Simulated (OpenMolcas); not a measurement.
## P2: excited-state calculation

System: P2 (diphosphorus), SMILES P#P.
Method: CASSCF/def2-TZVP (OpenMolcas 26.06).

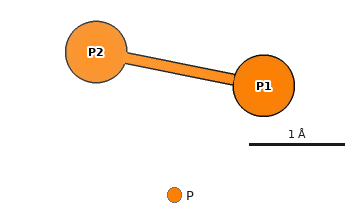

Figure 1. The structure as given in the input (ball-and-stick view, seen at a tilt; atoms are numbered from 1 in the order of the input). Bond lengths as drawn: P–P 1.89 Å.

## Summary

| quantity | value |
| --- | --- |
| outcome | converged |
| total energy | −681.526812 hartree |
| CASSCF energy | −681.526812 hartree |
| basis functions | 74 |
| hardware | 1 thread of AMD EPYC (Zen 3), 192 GiB of memory available, shared host |
| wall time | 5.1 s |
| peak memory | 0.079 GiB |

## The input
```
>>> EXPORT MOLCAS_PRINT=2

&gateway
 basisset
 P.def2-TZVP....
 P1 0.000000 0.000000 0.000000 angstrom
 P2 0.000000 0.000000 1.893400 angstrom
 End of Basis
 ricd

&seward

&rasscf
 fileorb
 $CurrDir/step1.ScfOrb
 spin
 1
 nactel
 4 0 0
 inactive
 13
 ras2
 4
 ciroot
 4 4 1
 orblisting
 Nothing
 orbappear
 Compact
```

Launch command:
```bash
export MOLCAS_MEM=1860
pymolcas step2.inp > step2.log
```

## Log
```
--- Start Module: gateway ---

                                              &GATEWAY

                       available to each process: 1.9 GB of memory, 1 thread

++    Symmetry information:
      ---------------------

                    Character Table for C1

                             E
                    a        1  x, y, xy, Rz, z, xz, Ry, yz, Rx, I
--

++    Basis set information:
      ----------------------

      Basis set label: P.DEF2-TZVP.........

      Electronic valence basis set:
      ------------------
      Associated Effective Charge  15.000000 au
      Associated Actual Charge     15.000000 au
      Nuclear Model: Point charge

      Shell  nPrim  nBasis  Cartesian Spherical Contaminant
         s      14       5        X
         p       9       5        X
         d       3       2                 X
         f       1       1                 X
--

++    Molecular structure info:
      -------------------------

                    ************************************************
                    **** Cartesian Coordinates / bohr, angstrom ****
                    ************************************************

     Center  Label                x              y              z                     x              y              z
        1      P1               0.000000       0.000000       0.000000              0.000000       0.000000       0.000000
        2      P2               0.000000       0.000000       3.578007              0.000000       0.000000       1.893400
--

            Nuclear Potential Energy             62.88416202 au

--- Stop Module: gateway /rc=_RC_ALL_IS_WELL_ ---

--- Start Module: seward ---

                                              &SEWARD

                       available to each process: 1.9 GB of memory, 1 thread

               SEWARD will generate:
                  Multipole Moment integrals up to order  2
                  Kinetic Energy integrals
                  Nuclear Attraction integrals (point charge)
                  One-Electron Hamiltonian integrals
                  Velocity integrals
                  Orbital angular momentum around (  0.0000   0.0000   1.7890 )
                  Velocity quadrupole around (  0.0000   0.0000   1.7890 )
                  RI decomposed two-electron repulsion integrals stored Cholesky style
                   - acCD auxiliary basis
                   - CD Threshold:   1.00E-04

                   Integrals are discarded if absolute value <: 1.00E-14
                   Integral cutoff threshold is set to       <: 1.00E-16

            Nuclear Potential Energy             62.88416202 au

      Basis set specifications :
      Symmetry species         a
      Basis functions           74

--- Stop Module: seward /rc=_RC_ALL_IS_WELL_ ---

--- Start Module: rasscf ---

                                              &RASSCF

                       available to each process: 1.9 GB of memory, 1 thread

      Header of the ONEINT file:
      --------------------------

      OrdInt status: non-squared

      Cartesian coordinates in angstrom:
      -----------------------------------------------------
      No.  Label        X            Y            Z
      -----------------------------------------------------
       1   P1         0.00000000   0.00000000   0.00000000
       2   P2         0.00000000   0.00000000   1.89340000
      -----------------------------------------------------
      Nuclear repulsion energy =   62.88416202

++    Wave function specifications:
      -----------------------------

      Number of closed shell electrons          26
      Number of electrons in active shells       4
      Max number of holes in RAS1 space          0
      Max nr of electrons in RAS3 space          0
      Number of inactive orbitals               13
      Number of active orbitals                  4
      Number of secondary orbitals              57
      Spin quantum number                      0.0
      State symmetry                             1
--

++    Orbital specifications:
      -----------------------

      Symmetry species                           1
                                                 a
      Frozen orbitals                            0
      Inactive orbitals                         13
      Active orbitals                            4
      RAS1 orbitals                              0
      RAS2 orbitals                              4
      RAS3 orbitals                              0
      Secondary orbitals                        57
      Deleted orbitals                           0
      Number of basis functions                 74
--

++    CI expansion specifications:
      ----------------------------

      Number of CSFs                            20
      Number of spin combinations               21
      Number of determinants                    36
      Number of root(s) required                 4
      Root chosen for geometry opt.              4
      CI roots used                              1     2     3     4
      weights                                0.250 0.250 0.250 0.250
      highest root included in the CI            4
      max. size of the explicit Hamiltonian     20
--

++    Optimization specifications:
      ----------------------------

      RASSCF algorithm: LK RI/DF
      Maximum number of macro iterations       200
      Maximum number of SX iterations          100
      Threshold for RASSCF energy            1.000E-08
      Threshold for max MO rotation          1.000E-01
      Threshold for max BLB element          1.000E-04
      Level shift parameter                  5.000E-01
      Make Quasi-Newton update
--

      The MO-coefficients are taken from the file:
      step1.ScfOrb
      Title: SCF orbitals

      Total molecular charge    0.00

      ************************************************************************************************************************
      *                                            Wave function control section                                             *
      ************************************************************************************************************************

                                         RASSCF iterations: Energy and convergence statistics
                                         ----------------------------------------------------

          iter iter root      energy       change     param      element    value   shift minimum  type update hh:mm:ss
 Nr of preliminary CI iterations:   1
        1   1    5    0  -681.39150766    0.00E+00  -7.34E-02   13  19 1  3.51E-02*  0.33   0.00    SX    NO    0:00:00
        2   1    4    0  -681.40081003   -9.30E-03*  3.35E-02   17  27 1  1.15E-02*  0.32   0.00    SX    NO    0:00:00
        3   1    4    0  -681.40230218   -1.49E-03*  1.68E-02   16  26 1  5.76E-03*  0.32   0.00    SX    NO    0:00:00
        4   1    4    0  -681.40270010   -3.98E-04*  8.30E-03   13  25 1  3.36E-03*  0.32   0.00    SX    NO    0:00:00
        5   1    4    0  -681.40280888   -1.09E-04*  8.46E-03   13  25 1  2.09E-03*  0.32   2.05    LS   YES    0:00:00
        6   1    4    0  -681.40284976   -4.09E-05*  4.30E-04   13  25 1  7.72E-04*  0.32   1.07    QN   YES    0:00:00
        7   1    3    0  -681.40285107   -1.31E-06* -2.50E-04   13  25 1  3.34E-04*  0.32   1.58    LS   YES    0:00:00
        8   1    3    0  -681.40285133   -2.55E-07*  4.29E-04   13  19 1  2.29E-04*  0.32   1.17    QN   YES    0:00:00
        9   1    3    0  -681.40285153   -1.98E-07*  1.66E-04   13  19 1  1.09E-04*  0.32   1.38    QN   YES    0:00:00
       10   1    3    0  -681.40285155   -2.69E-08*  2.20E-05   13  19 1  2.81E-05   0.32   1.12    QN   YES    0:00:00
       11   1    3    0  -681.40285156   -1.89E-09   1.11E-05   13  25 1 -1.09E-05   0.32   1.47    QN   YES    0:00:00
      Convergence after 11 iterations
       12   1    3    0  -681.40285156   -3.63E-10   1.11E-05   13  37 1 -1.55E-06   0.32   1.47    QN   YES    0:00:00

      ************************************************************************************************************************
                                                      Wave function printout:
                       occupation of active orbitals, and spin coupling of open shells (u,d: Spin up or down)
      ************************************************************************************************************************

      Note: transformation to natural orbitals
      has been made, which may change the order of the CSFs.

      printout of CI-coefficients larger than  0.05 for root  1
      energy=    -681.526812
      conf/sym  1111     Coeff  Weight
             1  2200  -0.95379 0.90971
             8  2002   0.16833 0.02833
            10  udud   0.14583 0.02127
            12  0220   0.16833 0.02833
            15  uudd  -0.08913 0.00794
            20  0022  -0.05827 0.00340

      printout of CI-coefficients larger than  0.05 for root  2
      energy=    -681.372497
      conf/sym  1111     Coeff  Weight
             2  2ud0   0.70006 0.49009
             5  u20d  -0.70006 0.49009
            16  u02d   0.09946 0.00989
            19  0ud2  -0.09946 0.00989

      printout of CI-coefficients larger than  0.05 for root  3
      energy=    -681.356049
      conf/sym  1111     Coeff  Weight
             3  2u0d   0.70373 0.49523
             4  u2d0  -0.70373 0.49523
            17  u0d2   0.06819 0.00465
            18  0u2d  -0.06819 0.00465

      printout of CI-coefficients larger than  0.05 for root  4
      energy=    -681.356049
      conf/sym  1111     Coeff  Weight
             2  2ud0  -0.70373 0.49523
             5  u20d  -0.70373 0.49523
            16  u02d  -0.06819 0.00465
            19  0ud2  -0.06819 0.00465

      Natural orbitals and occupation numbers for root  1
      sym 1:   1.906311   1.906311   0.093689   0.093689

      Natural orbitals and occupation numbers for root  2
      sym 1:   1.480214   1.480214   0.519786   0.519786

      Natural orbitals and occupation numbers for root  3
      sym 1:   1.490699   1.490699   0.509301   0.509301

      Natural orbitals and occupation numbers for root  4
      sym 1:   1.490699   1.490699   0.509301   0.509301

      ************************************************************************************************************************
      *                                                    Final results                                                     *
      ************************************************************************************************************************

++    Final optimization conditions:
      ------------------------------

      Average CI energy                            -681.40285156
      RASSCF energy for state  4                   -681.35604880
      Super-CI energy                                -0.00000000
      RASSCF energy change                           -0.00000000
      Max change in MO coefficients              -2.209E-05
      Max non-diagonal density matrix element     1.113E-05
      Maximum BLB matrix element                 -1.551E-06
      (orbital pair  13,  37 in symmetry   1)
      Norm of electronic gradient            3.699E-02
--

      Final state energy(ies):
      ------------------------

::    RASSCF root number  1 Total energy:   -681.52681165
::    RASSCF root number  2 Total energy:   -681.37249698
::    RASSCF root number  3 Total energy:   -681.35604880
::    RASSCF root number  4 Total energy:   -681.35604880
      Von Neumann Entropy (Root   1) =  0.54568

      Mulliken population analysis for root number:  1
      -----------------------------------------------

++    Molecular charges:
      ------------------

      Mulliken charges per centre
      ---------------------------

                P1      P2
      Total   15.0000 15.0000

      N-E      0.0000 -0.0000

      Total electronic charge=   30.000000

      Total            charge=   -0.000000
--

      Expectation values of various properties for root number:  1
      -----------------------------------------------------------

++    Molecular properties:
      ---------------------

      Charge (e):
                      =   -0.0000
      Dipole Moment (debye):
      Origin of the operator (angstrom)=    0.0000    0.0000    0.9467
                   X= -3.1265E-15               Y= -2.0032E-15               Z=  3.3898E-11           Total=  3.3898E-11
      Quadrupole Moment (debye*angstrom):
      Origin of the operator (angstrom)=    0.0000    0.0000    0.9467
                  XX= -2.6179E+01              XY= -2.6150E-14              XZ=  8.1248E-14              YY= -2.6179E+01
                  YZ=  6.1784E-14              ZZ= -2.5115E+01
      In traceless form (debye*angstrom)
                  XX= -5.3200E-01              XY= -3.9225E-14              XZ=  1.2187E-13              YY= -5.3200E-01
                  YZ=  9.2676E-14              ZZ=  1.0640E+00
--

      Von Neumann Entropy (Root   2) =  1.65317

      Mulliken population analysis for root number:  2
      -----------------------------------------------

++    Molecular charges:
      ------------------

      Mulliken charges per centre
      ---------------------------

                P1      P2
      Total   15.0000 15.0000

      N-E      0.0000 -0.0000

      Total electronic charge=   30.000000

      Total            charge=   -0.000000
--

      Expectation values of various properties for root number:  2
      -----------------------------------------------------------

++    Molecular properties:
      ---------------------

      Charge (e):
                      =   -0.0000
      Dipole Moment (debye):
      Origin of the operator (angstrom)=    0.0000    0.0000    0.9467
                   X= -4.8408E-15               Y= -9.8563E-15               Z=  3.6366E-11           Total=  3.6366E-11
      Quadrupole Moment (debye*angstrom):
      Origin of the operator (angstrom)=    0.0000    0.0000    0.9467
                  XX= -2.6261E+01              XY= -6.6513E-11              XZ=  6.9049E-14              YY= -2.6261E+01
                  YZ=  4.1918E-14              ZZ= -2.8923E+01
      In traceless form (debye*angstrom)
                  XX=  1.3306E+00              XY= -9.9770E-11              XZ=  1.0357E-13              YY=  1.3306E+00
                  YZ=  6.2877E-14              ZZ= -2.6613E+00
--

      Von Neumann Entropy (Root   3) =  1.63713

      Mulliken population analysis for root number:  3
      -----------------------------------------------

++    Molecular charges:
      ------------------

      Mulliken charges per centre
      ---------------------------

                P1      P2
      Total   15.0000 15.0000

      N-E      0.0000 -0.0000

      Total electronic charge=   30.000000

      Total            charge=   -0.000000
--

      Expectation values of various properties for root number:  3
      -----------------------------------------------------------

++    Molecular properties:
      ---------------------

      Charge (e):
                      =   -0.0000
      Dipole Moment (debye):
      Origin of the operator (angstrom)=    0.0000    0.0000    0.9467
                   X=  1.9306E-15               Y=  1.9929E-14               Z=  2.3246E-11           Total=  2.3246E-11
      Quadrupole Moment (debye*angstrom):
      Origin of the operator (angstrom)=    0.0000    0.0000    0.9467
                  XX= -2.6259E+01              XY= -2.6841E-12              XZ=  8.6380E-14              YY= -2.6259E+01
                  YZ=  3.6629E-14              ZZ= -2.8829E+01
      In traceless form (debye*angstrom)
                  XX=  1.2848E+00              XY= -4.0262E-12              XZ=  1.2957E-13              YY=  1.2848E+00
                  YZ=  5.4943E-14              ZZ= -2.5696E+00
--

      Von Neumann Entropy (Root   4) =  1.63713

      Mulliken population analysis for root number:  4
      -----------------------------------------------

++    Molecular charges:
      ------------------

      Mulliken charges per centre
      ---------------------------

                P1      P2
      Total   15.0000 15.0000

      N-E      0.0000 -0.0000

      Total electronic charge=   30.000000

      Total            charge=   -0.000000
--

      Expectation values of various properties for root number:  4
      -----------------------------------------------------------

++    Molecular properties:
      ---------------------

      Charge (e):
                      =   -0.0000
      Dipole Moment (debye):
      Origin of the operator (angstrom)=    0.0000    0.0000    0.9467
                   X= -3.2481E-14               Y=  7.1990E-15               Z=  2.8742E-11           Total=  2.8742E-11
      Quadrupole Moment (debye*angstrom):
      Origin of the operator (angstrom)=    0.0000    0.0000    0.9467
                  XX= -2.6259E+01              XY=  6.9143E-11              XZ=  5.1665E-14              YY= -2.6259E+01
                  YZ=  7.3249E-14              ZZ= -2.8829E+01
      In traceless form (debye*angstrom)
                  XX=  1.2848E+00              XY=  1.0371E-10              XZ=  7.7498E-14              YY=  1.2848E+00
                  YZ=  1.0987E-13              ZZ= -2.5696E+00
--

      Average orbitals are written to the RASORB file
      Natural orbitals for root   1 are written to the RASORB.1 file
      Natural orbitals for root   2 are written to the RASORB.2 file
      Natural orbitals for root   3 are written to the RASORB.3 file
      Natural orbitals for root   4 are written to the RASORB.4 file
      Spin density orbitals for root   1 are written to the SPDORB.1 file
      Spin density orbitals for root   2 are written to the SPDORB.2 file
      Spin density orbitals for root   3 are written to the SPDORB.3 file
      Spin density orbitals for root   4 are written to the SPDORB.4 file

--- Stop Module: rasscf /rc=_RC_ALL_IS_WELL_ ---
           step2.RasOrb.4 step2.rasscf.h5 step2.SpdOrb.1 step2.SpdOrb.2 step2.SpdOrb.3 step2.SpdOrb.4 xmldump
--- Module rasscf spent 3 seconds ---

.##################.
.# Happy landing! #.
.##################.

    Timing: Wall=4.76 User=4.09 System=0.54
```
